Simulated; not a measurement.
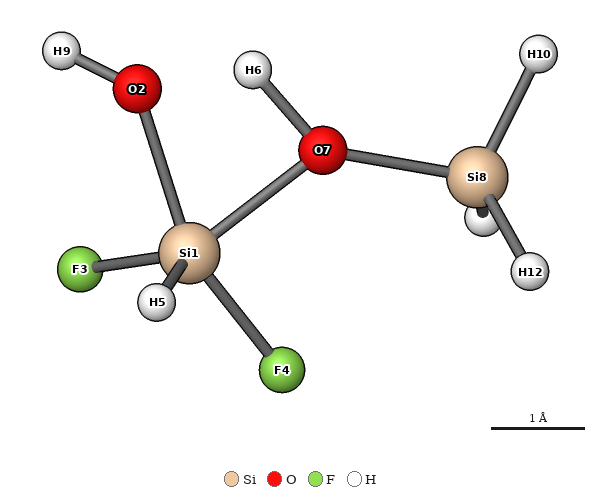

Figure 1. The structure as given in the input (ball-and-stick view, seen at a tilt; atoms are numbered from 1 in the order of the input).

Run report: Si2H6O2F2, molecular dynamics (part 1 of 5)

- system: Si2H6O2F2
- method: RKS CAM-B3LYP/6-31G

It belongs to a series of runs on one base structure; here: dynamics from the highest image of the converged band. Figures and captions count atoms from 1; the log counts them from 0 in places.

## Log
```
Engine: dft, aarch64-unknown-linux-gnu
Functional definition: CAM-B3LYP
  parameter alpha = 0.19
  parameter beta = 0.46
  parameter omega = 0.33/bohr
  parameter ac = 0.81
  exchange = (1 - alpha - beta)*b88_x + beta*b88_x_sr(omega) + alpha*exact_x + beta*exact_x_lr(omega)
  correlation = (1 - ac)*vwn5_c + ac*lyp_c
875 factors; integrals over basis functions are off by at most 1.6e-4 eV
402 factors; integrals over basis functions are off by at most 4.0e-7 eV
mean field evaluation 1: about -25369.4320 eV, gradient 6.7e1 eV
mean field evaluation 2: about -25366.4109 eV, gradient 8.2e1 eV
mean field evaluation 4: about -25377.0933 eV, gradient 2.4e0 eV
mean field evaluation 8: about -25377.0961 eV, gradient 9.2e-2 eV
mean field evaluation 16: about -25377.0961 eV, gradient 1.3e-5 eV
mean field -25377.09609947 eV, -932.5910804419 hartree, gradient 1.3e-5 eV, S^2 0.000000; 0 other end points of the search recorded, 0 dependent functions left out
the calculation of the forces begins
reference -25377.09623404 eV, -932.5910853872 hartree; 34, 34 occupied and 40, 40 virtual orbitals, 875 factors
md step     0: t =     0.00 fs  T =   300.0 K  F+E_penalty+E_count = -25377.09609947 eV  E_kin = 0.387780 eV  conserved = -25376.70831947 eV  (26 SCF iters)
these checks for a lower state are left out or cut short: starts, cluster_reference, orbital_swaps, neighbouring_geometries, increment
875 factors; integrals over basis functions are off by at most 1.6e-4 eV
402 factors; integrals over basis functions are off by at most 4.0e-7 eV
mean field -25377.08905717 eV, -932.5908216423 hartree, gradient 2.0e-5 eV, S^2 0.000000; 0 other end points of the search recorded, 0 dependent functions left out
the calculation of the forces begins
reference -25377.08919167 eV, -932.5908265848 hartree; 34, 34 occupied and 40, 40 virtual orbitals, 875 factors
md step     1: t =     0.50 fs  T =   294.6 K  F+E_penalty+E_count = -25377.08905717 eV  E_kin = 0.380834 eV  conserved = -25376.70822362 eV  (29 SCF iters)
[... from here on the SCF iterations and repeated set-up lines of each step are left out, up to the last step ...]
md step     2: t =     1.00 fs  T =   279.8 K  F+E_penalty+E_count = -25377.06965525 eV  E_kin = 0.361649 eV  conserved = -25376.70800642 eV  (29 SCF iters)
md step     3: t =     1.50 fs  T =   258.0 K  F+E_penalty+E_count = -25377.04125690 eV  E_kin = 0.333546 eV  conserved = -25376.70771049 eV  (29 SCF iters)
md step     4: t =     2.00 fs  T =   232.9 K  F+E_penalty+E_count = -25377.00847446 eV  E_kin = 0.301078 eV  conserved = -25376.70739607 eV  (29 SCF iters)
md step     5: t =     2.50 fs  T =   208.2 K  F+E_penalty+E_count = -25376.97622156 eV  E_kin = 0.269097 eV  conserved = -25376.70712440 eV  (29 SCF iters)
md step     6: t =     3.00 fs  T =   187.1 K  F+E_penalty+E_count = -25376.94875262 eV  E_kin = 0.241811 eV  conserved = -25376.70694181 eV  (29 SCF iters)
md step     7: t =     3.50 fs  T =   171.8 K  F+E_penalty+E_count = -25376.92894034 eV  E_kin = 0.222072 eV  conserved = -25376.70686883 eV  (29 SCF iters)
md step     8: t =     4.00 fs  T =   163.3 K  F+E_penalty+E_count = -25376.91794308 eV  E_kin = 0.211042 eV  conserved = -25376.70690123 eV  (29 SCF iters)
md step     9: t =     4.50 fs  T =   161.1 K  F+E_penalty+E_count = -25376.91526559 eV  E_kin = 0.208252 eV  conserved = -25376.70701403 eV  (29 SCF iters)
md step    10: t =     5.00 fs  T =   164.0 K  F+E_penalty+E_count = -25376.91912804 eV  E_kin = 0.211954 eV  conserved = -25376.70717447 eV  (30 SCF iters)
md step    11: t =     5.50 fs  T =   169.9 K  F+E_penalty+E_count = -25376.92698594 eV  E_kin = 0.219638 eV  conserved = -25376.70734825 eV  (30 SCF iters)
md step    12: t =     6.00 fs  T =   176.8 K  F+E_penalty+E_count = -25376.93606798 eV  E_kin = 0.228561 eV  conserved = -25376.70750692 eV  (30 SCF iters)
md step    13: t =     6.50 fs  T =   182.7 K  F+E_penalty+E_count = -25376.94382560 eV  E_kin = 0.236192 eV  conserved = -25376.70763318 eV  (30 SCF iters)
md step    14: t =     7.00 fs  T =   186.1 K  F+E_penalty+E_count = -25376.94824185 eV  E_kin = 0.240525 eV  conserved = -25376.70771689 eV  (30 SCF iters)
md step    15: t =     7.50 fs  T =   185.9 K  F+E_penalty+E_count = -25376.94802047 eV  E_kin = 0.240267 eV  conserved = -25376.70775382 eV  (29 SCF iters)
md step    16: t =     8.00 fs  T =   181.8 K  F+E_penalty+E_count = -25376.94268938 eV  E_kin = 0.234947 eV  conserved = -25376.70774260 eV  (30 SCF iters)
md step    17: t =     8.50 fs  T =   174.0 K  F+E_penalty+E_count = -25376.93265771 eV  E_kin = 0.224975 eV  conserved = -25376.70768302 eV  (26 SCF iters)
md step    18: t =     9.00 fs  T =   163.8 K  F+E_penalty+E_count = -25376.91924067 eV  E_kin = 0.211665 eV  conserved = -25376.70757595 eV  (30 SCF iters)
md step    19: t =     9.50 fs  T =   152.6 K  F+E_penalty+E_count = -25376.90464655 eV  E_kin = 0.197224 eV  conserved = -25376.70742286 eV  (30 SCF iters)
md step    20: t =    10.00 fs  T =   142.9 K  F+E_penalty+E_count = -25376.89192200 eV  E_kin = 0.184697 eV  conserved = -25376.70722543 eV  (30 SCF iters)
md step    21: t =    10.50 fs  T =   137.6 K  F+E_penalty+E_count = -25376.88484565 eV  E_kin = 0.177853 eV  conserved = -25376.70699308 eV  (30 SCF iters)
md step    22: t =    11.00 fs  T =   140.0 K  F+E_penalty+E_count = -25376.88766362 eV  E_kin = 0.180904 eV  conserved = -25376.70675928 eV  (30 SCF iters)
md step    23: t =    11.50 fs  T =   153.0 K  F+E_penalty+E_count = -25376.90441482 eV  E_kin = 0.197807 eV  conserved = -25376.70660746 eV  (30 SCF iters)
md step    24: t =    12.00 fs  T =   178.6 K  F+E_penalty+E_count = -25376.93757126 eV  E_kin = 0.230912 eV  conserved = -25376.70665884 eV  (30 SCF iters)
md step    25: t =    12.50 fs  T =   216.0 K  F+E_penalty+E_count = -25376.98623680 eV  E_kin = 0.279234 eV  conserved = -25376.70700282 eV  (30 SCF iters)
md step    26: t =    13.00 fs  T =   261.0 K  F+E_penalty+E_count = -25377.04496652 eV  E_kin = 0.337368 eV  conserved = -25376.70759880 eV  (29 SCF iters)
md step    27: t =    13.50 fs  T =   306.5 K  F+E_penalty+E_count = -25377.10450827 eV  E_kin = 0.396245 eV  conserved = -25376.70826319 eV  (29 SCF iters)
md step    28: t =    14.00 fs  T =   344.9 K  F+E_penalty+E_count = -25377.15461698 eV  E_kin = 0.445852 eV  conserved = -25376.70876511 eV  (30 SCF iters)
md step    29: t =    14.50 fs  T =   370.3 K  F+E_penalty+E_count = -25377.18754189 eV  E_kin = 0.478591 eV  conserved = -25376.70895125 eV  (29 SCF iters)
md step    30: t =    15.00 fs  T =   380.3 K  F+E_penalty+E_count = -25377.20037719 eV  E_kin = 0.491576 eV  conserved = -25376.70880087 eV  (29 SCF iters)
md step    31: t =    15.50 fs  T =   376.8 K  F+E_penalty+E_count = -25377.19544572 eV  E_kin = 0.487050 eV  conserved = -25376.70839619 eV  (29 SCF iters)
md step    32: t =    16.00 fs  T =   364.6 K  F+E_penalty+E_count = -25377.17908662 eV  E_kin = 0.471221 eV  conserved = -25376.70786520 eV  (30 SCF iters)
md step    33: t =    16.50 fs  T =   350.0 K  F+E_penalty+E_count = -25377.15968511 eV  E_kin = 0.452349 eV  conserved = -25376.70733566 eV  (29 SCF iters)
md step    34: t =    17.00 fs  T =   339.4 K  F+E_penalty+E_count = -25377.14562476 eV  E_kin = 0.438703 eV  conserved = -25376.70692196 eV  (30 SCF iters)
md step    35: t =    17.50 fs  T =   337.9 K  F+E_penalty+E_count = -25377.14346243 eV  E_kin = 0.436745 eV  conserved = -25376.70671734 eV  (26 SCF iters)
md step    36: t =    18.00 fs  T =   347.9 K  F+E_penalty+E_count = -25377.15643960 eV  E_kin = 0.449648 eV  conserved = -25376.70679139 eV  (30 SCF iters)
md step    37: t =    18.50 fs  T =   368.4 K  F+E_penalty+E_count = -25377.18341430 eV  E_kin = 0.476238 eV  conserved = -25376.70717669 eV  (29 SCF iters)
md step    38: t =    19.00 fs  T =   395.0 K  F+E_penalty+E_count = -25377.21846407 eV  E_kin = 0.510630 eV  conserved = -25376.70783397 eV  (29 SCF iters)
md step    39: t =    19.50 fs  T =   420.2 K  F+E_penalty+E_count = -25377.25169895 eV  E_kin = 0.543102 eV  conserved = -25376.70859725 eV  (28 SCF iters)
md step    40: t =    20.00 fs  T =   435.5 K  F+E_penalty+E_count = -25377.27204234 eV  E_kin = 0.562901 eV  conserved = -25376.70914112 eV  (29 SCF iters)
md step    41: t =    20.50 fs  T =   435.7 K  F+E_penalty+E_count = -25377.27230635 eV  E_kin = 0.563241 eV  conserved = -25376.70906545 eV  (29 SCF iters)
md step    42: t =    21.00 fs  T =   423.0 K  F+E_penalty+E_count = -25377.25496879 eV  E_kin = 0.546758 eV  conserved = -25376.70821093 eV  (31 SCF iters)
md step    43: t =    21.50 fs  T =   407.6 K  F+E_penalty+E_count = -25377.23387593 eV  E_kin = 0.526834 eV  conserved = -25376.70704158 eV  (32 SCF iters)
md step    44: t =    22.00 fs  T =   402.5 K  F+E_penalty+E_count = -25377.22682715 eV  E_kin = 0.520332 eV  conserved = -25376.70649515 eV  (31 SCF iters)
md step    45: t =    22.50 fs  T =   413.8 K  F+E_penalty+E_count = -25377.24192868 eV  E_kin = 0.534848 eV  conserved = -25376.70708018 eV  (31 SCF iters)
md step    46: t =    23.00 fs  T =   434.9 K  F+E_penalty+E_count = -25377.27043115 eV  E_kin = 0.562152 eV  conserved = -25376.70827911 eV  (31 SCF iters)
md step    47: t =    23.50 fs  T =   452.5 K  F+E_penalty+E_count = -25377.29407189 eV  E_kin = 0.584922 eV  conserved = -25376.70914973 eV  (32 SCF iters)
md step    48: t =    24.00 fs  T =   456.1 K  F+E_penalty+E_count = -25377.29883383 eV  E_kin = 0.589609 eV  conserved = -25376.70922529 eV  (32 SCF iters)
md step    49: t =    24.50 fs  T =   443.9 K  F+E_penalty+E_count = -25377.28242264 eV  E_kin = 0.573761 eV  conserved = -25376.70866116 eV  (31 SCF iters)
md step    50: t =    25.00 fs  T =   421.4 K  F+E_penalty+E_count = -25377.25261268 eV  E_kin = 0.544760 eV  conserved = -25376.70785268 eV  (31 SCF iters)
md step    51: t =    25.50 fs  T =   397.9 K  F+E_penalty+E_count = -25377.22149193 eV  E_kin = 0.514367 eV  conserved = -25376.70712534 eV  (31 SCF iters)
md step    52: t =    26.00 fs  T =   381.9 K  F+E_penalty+E_count = -25377.20030746 eV  E_kin = 0.493649 eV  conserved = -25376.70665836 eV  (32 SCF iters)
md step    53: t =    26.50 fs  T =   379.0 K  F+E_penalty+E_count = -25377.19640411 eV  E_kin = 0.489877 eV  conserved = -25376.70652672 eV  (28 SCF iters)
md step    54: t =    27.00 fs  T =   390.8 K  F+E_penalty+E_count = -25377.21184432 eV  E_kin = 0.505092 eV  conserved = -25376.70675222 eV  (31 SCF iters)
md step    55: t =    27.50 fs  T =   414.4 K  F+E_penalty+E_count = -25377.24300243 eV  E_kin = 0.535680 eV  conserved = -25376.70732244 eV  (31 SCF iters)
md step    56: t =    28.00 fs  T =   443.1 K  F+E_penalty+E_count = -25377.28088167 eV  E_kin = 0.572720 eV  conserved = -25376.70816180 eV  (31 SCF iters)
md step    57: t =    28.50 fs  T =   466.9 K  F+E_penalty+E_count = -25377.31258677 eV  E_kin = 0.603525 eV  conserved = -25376.70906210 eV  (32 SCF iters)
md step    58: t =    29.00 fs  T =   476.0 K  F+E_penalty+E_count = -25377.32491663 eV  E_kin = 0.615293 eV  conserved = -25376.70962328 eV  (32 SCF iters)
md step    59: t =    29.50 fs  T =   465.2 K  F+E_penalty+E_count = -25377.31066971 eV  E_kin = 0.601314 eV  conserved = -25376.70935591 eV  (31 SCF iters)
md step    60: t =    30.00 fs  T =   439.1 K  F+E_penalty+E_count = -25377.27566376 eV  E_kin = 0.567557 eV  conserved = -25376.70810702 eV  (32 SCF iters)
md step    61: t =    30.50 fs  T =   412.7 K  F+E_penalty+E_count = -25377.24002803 eV  E_kin = 0.533460 eV  conserved = -25376.70656779 eV  (32 SCF iters)
md step    62: t =    31.00 fs  T =   403.3 K  F+E_penalty+E_count = -25377.22724323 eV  E_kin = 0.521266 eV  conserved = -25376.70597718 eV  (31 SCF iters)
md step    63: t =    31.50 fs  T =   417.3 K  F+E_penalty+E_count = -25377.24620110 eV  E_kin = 0.539366 eV  conserved = -25376.70683558 eV  (31 SCF iters)
md step    64: t =    32.00 fs  T =   445.5 K  F+E_penalty+E_count = -25377.28418411 eV  E_kin = 0.575887 eV  conserved = -25376.70829693 eV  (31 SCF iters)
md step    65: t =    32.50 fs  T =   471.6 K  F+E_penalty+E_count = -25377.31881300 eV  E_kin = 0.609602 eV  conserved = -25376.70921142 eV  (31 SCF iters)
md step    66: t =    33.00 fs  T =   484.1 K  F+E_penalty+E_count = -25377.33498219 eV  E_kin = 0.625780 eV  conserved = -25376.70920252 eV  (31 SCF iters)
md step    67: t =    33.50 fs  T =   481.8 K  F+E_penalty+E_count = -25377.33133765 eV  E_kin = 0.622736 eV  conserved = -25376.70860136 eV  (31 SCF iters)
md step    68: t =    34.00 fs  T =   470.5 K  F+E_penalty+E_count = -25377.31609158 eV  E_kin = 0.608206 eV  conserved = -25376.70788539 eV  (31 SCF iters)
md step    69: t =    34.50 fs  T =   458.4 K  F+E_penalty+E_count = -25377.29993472 eV  E_kin = 0.592582 eV  conserved = -25376.70735244 eV  (32 SCF iters)
md step    70: t =    35.00 fs  T =   451.8 K  F+E_penalty+E_count = -25377.29114719 eV  E_kin = 0.584034 eV  conserved = -25376.70711288 eV  (31 SCF iters)
md step    71: t =    35.50 fs  T =   453.6 K  F+E_penalty+E_count = -25377.29354522 eV  E_kin = 0.586370 eV  conserved = -25376.70717473 eV  (27 SCF iters)
md step    72: t =    36.00 fs  T =   463.1 K  F+E_penalty+E_count = -25377.30612516 eV  E_kin = 0.598609 eV  conserved = -25376.70751661 eV  (32 SCF iters)
md step    73: t =    36.50 fs  T =   476.0 K  F+E_penalty+E_count = -25377.32338650 eV  E_kin = 0.615291 eV  conserved = -25376.70809561 eV  (32 SCF iters)
md step    74: t =    37.00 fs  T =   485.4 K  F+E_penalty+E_count = -25377.33617986 eV  E_kin = 0.627378 eV  conserved = -25376.70880155 eV  (31 SCF iters)
md step    75: t =    37.50 fs  T =   483.0 K  F+E_penalty+E_count = -25377.33372301 eV  E_kin = 0.624335 eV  conserved = -25376.70938760 eV  (31 SCF iters)
md step    76: t =    38.00 fs  T =   462.8 K  F+E_penalty+E_count = -25377.30768406 eV  E_kin = 0.598220 eV  conserved = -25376.70946422 eV  (28 SCF iters)
md step    77: t =    38.50 fs  T =   425.0 K  F+E_penalty+E_count = -25377.25809397 eV  E_kin = 0.549388 eV  conserved = -25376.70870625 eV  (29 SCF iters)
md step    78: t =    39.00 fs  T =   379.4 K  F+E_penalty+E_count = -25377.19770377 eV  E_kin = 0.490417 eV  conserved = -25376.70728663 eV  (29 SCF iters)
md step    79: t =    39.50 fs  T =   342.4 K  F+E_penalty+E_count = -25377.14862118 eV  E_kin = 0.442543 eV  conserved = -25376.70607787 eV  (29 SCF iters)
md step    80: t =    40.00 fs  T =   327.4 K  F+E_penalty+E_count = -25377.12915193 eV  E_kin = 0.423152 eV  conserved = -25376.70599972 eV  (24 SCF iters)
md step    81: t =    40.50 fs  T =   335.4 K  F+E_penalty+E_count = -25377.14057483 eV  E_kin = 0.433552 eV  conserved = -25376.70702282 eV  (28 SCF iters)
md step    82: t =    41.00 fs  T =   355.3 K  F+E_penalty+E_count = -25377.16746970 eV  E_kin = 0.459234 eV  conserved = -25376.70823587 eV  (29 SCF iters)
md step    83: t =    41.50 fs  T =   372.8 K  F+E_penalty+E_count = -25377.19078317 eV  E_kin = 0.481931 eV  conserved = -25376.70885182 eV  (28 SCF iters)
md step    84: t =    42.00 fs  T =   379.9 K  F+E_penalty+E_count = -25377.19980615 eV  E_kin = 0.491045 eV  conserved = -25376.70876110 eV  (28 SCF iters)
md step    85: t =    42.50 fs  T =   376.3 K  F+E_penalty+E_count = -25377.19464045 eV  E_kin = 0.486364 eV  conserved = -25376.70827647 eV  (27 SCF iters)
md step    86: t =    43.00 fs  T =   366.9 K  F+E_penalty+E_count = -25377.18199625 eV  E_kin = 0.474266 eV  conserved = -25376.70773062 eV  (27 SCF iters)
md step    87: t =    43.50 fs  T =   358.0 K  F+E_penalty+E_count = -25377.17012497 eV  E_kin = 0.462814 eV  conserved = -25376.70731117 eV  (29 SCF iters)
md step    88: t =    44.00 fs  T =   354.7 K  F+E_penalty+E_count = -25377.16564155 eV  E_kin = 0.458549 eV  conserved = -25376.70709212 eV  (28 SCF iters)
md step    89: t =    44.50 fs  T =   359.7 K  F+E_penalty+E_count = -25377.17209736 eV  E_kin = 0.464996 eV  conserved = -25376.70710184 eV  (25 SCF iters)
md step    90: t =    45.00 fs  T =   372.9 K  F+E_penalty+E_count = -25377.18937419 eV  E_kin = 0.482011 eV  conserved = -25376.70736300 eV  (29 SCF iters)
md step    91: t =    45.50 fs  T =   391.1 K  F+E_penalty+E_count = -25377.21337259 eV  E_kin = 0.505502 eV  conserved = -25376.70787055 eV  (30 SCF iters)
md step    92: t =    46.00 fs  T =   408.3 K  F+E_penalty+E_count = -25377.23627958 eV  E_kin = 0.527750 eV  conserved = -25376.70852918 eV  (31 SCF iters)
md step    93: t =    46.50 fs  T =   417.2 K  F+E_penalty+E_count = -25377.24832835 eV  E_kin = 0.539246 eV  conserved = -25376.70908189 eV  (30 SCF iters)
md step    94: t =    47.00 fs  T =   412.2 K  F+E_penalty+E_count = -25377.24195383 eV  E_kin = 0.532820 eV  conserved = -25376.70913384 eV  (30 SCF iters)
md step    95: t =    47.50 fs  T =   394.0 K  F+E_penalty+E_count = -25377.21764086 eV  E_kin = 0.509222 eV  conserved = -25376.70841849 eV  (31 SCF iters)
md step    96: t =    48.00 fs  T =   371.4 K  F+E_penalty+E_count = -25377.18726739 eV  E_kin = 0.480025 eV  conserved = -25376.70724260 eV  (30 SCF iters)
md step    97: t =    48.50 fs  T =   357.7 K  F+E_penalty+E_count = -25377.16884363 eV  E_kin = 0.462319 eV  conserved = -25376.70652486 eV  (31 SCF iters)
md step    98: t =    49.00 fs  T =   360.6 K  F+E_penalty+E_count = -25377.17299271 eV  E_kin = 0.466048 eV  conserved = -25376.70694425 eV  (32 SCF iters)
md step    99: t =    49.50 fs  T =   375.4 K  F+E_penalty+E_count = -25377.19340392 eV  E_kin = 0.485296 eV  conserved = -25376.70810753 eV  (31 SCF iters)
md step   100: t =    50.00 fs  T =   389.5 K  F+E_penalty+E_count = -25377.21242329 eV  E_kin = 0.503409 eV  conserved = -25376.70901457 eV  (32 SCF iters)
md step   101: t =    50.50 fs  T =   391.8 K  F+E_penalty+E_count = -25377.21550076 eV  E_kin = 0.506378 eV  conserved = -25376.70912251 eV  (32 SCF iters)
md step   102: t =    51.00 fs  T =   379.9 K  F+E_penalty+E_count = -25377.19970390 eV  E_kin = 0.491089 eV  conserved = -25376.70861516 eV  (31 SCF iters)
md step   103: t =    51.50 fs  T =   358.8 K  F+E_penalty+E_count = -25377.17175267 eV  E_kin = 0.463816 eV  conserved = -25376.70793655 eV  (31 SCF iters)
md step   104: t =    52.00 fs  T =   336.0 K  F+E_penalty+E_count = -25377.14163913 eV  E_kin = 0.434256 eV  conserved = -25376.70738329 eV  (32 SCF iters)
md step   105: t =    52.50 fs  T =   317.8 K  F+E_penalty+E_count = -25377.11789825 eV  E_kin = 0.410850 eV  conserved = -25376.70704804 eV  (31 SCF iters)
md step   106: t =    53.00 fs  T =   308.6 K  F+E_penalty+E_count = -25377.10583090 eV  E_kin = 0.398898 eV  conserved = -25376.70693292 eV  (31 SCF iters)
md step   107: t =    53.50 fs  T =   309.6 K  F+E_penalty+E_count = -25377.10723184 eV  E_kin = 0.400190 eV  conserved = -25376.70704184 eV  (31 SCF iters)
md step   108: t =    54.00 fs  T =   319.5 K  F+E_penalty+E_count = -25377.12030902 eV  E_kin = 0.412927 eV  conserved = -25376.70738155 eV  (32 SCF iters)
md step   109: t =    54.50 fs  T =   334.1 K  F+E_penalty+E_count = -25377.13972697 eV  E_kin = 0.431825 eV  conserved = -25376.70790187 eV  (28 SCF iters)
md step   110: t =    55.00 fs  T =   347.5 K  F+E_penalty+E_count = -25377.15759949 eV  E_kin = 0.449167 eV  conserved = -25376.70843205 eV  (32 SCF iters)
md step   111: t =    55.50 fs  T =   354.0 K  F+E_penalty+E_count = -25377.16628046 eV  E_kin = 0.457594 eV  conserved = -25376.70868675 eV  (32 SCF iters)
md step   112: t =    56.00 fs  T =   351.4 K  F+E_penalty+E_count = -25377.16265407 eV  E_kin = 0.454223 eV  conserved = -25376.70843071 eV  (31 SCF iters)
md step   113: t =    56.50 fs  T =   343.1 K  F+E_penalty+E_count = -25377.15130965 eV  E_kin = 0.443538 eV  conserved = -25376.70777131 eV  (32 SCF iters)
md step   114: t =    57.00 fs  T =   336.7 K  F+E_penalty+E_count = -25377.14249007 eV  E_kin = 0.435241 eV  conserved = -25376.70724956 eV  (32 SCF iters)
md step   115: t =    57.50 fs  T =   337.8 K  F+E_penalty+E_count = -25377.14402798 eV  E_kin = 0.436646 eV  conserved = -25376.70738173 eV  (32 SCF iters)
md step   116: t =    58.00 fs  T =   345.0 K  F+E_penalty+E_count = -25377.15399968 eV  E_kin = 0.445941 eV  conserved = -25376.70805853 eV  (31 SCF iters)
md step   117: t =    58.50 fs  T =   350.9 K  F+E_penalty+E_count = -25377.16228412 eV  E_kin = 0.453627 eV  conserved = -25376.70865754 eV  (32 SCF iters)
```

Timing: the CAM-B3LYP/6-31G dynamics run behind this (12 atoms in its input) took 17 min of wall time on 2 threads of Arm Neoverse N1, with a peak memory of 0.21 GiB. Launch command: `dft run input.yaml --threads 2 --pin off --max-ram 3072MiB --backend cpu --events-out ev --progress --plain --runs-dir out`. The host was shared, and the program was a development build.
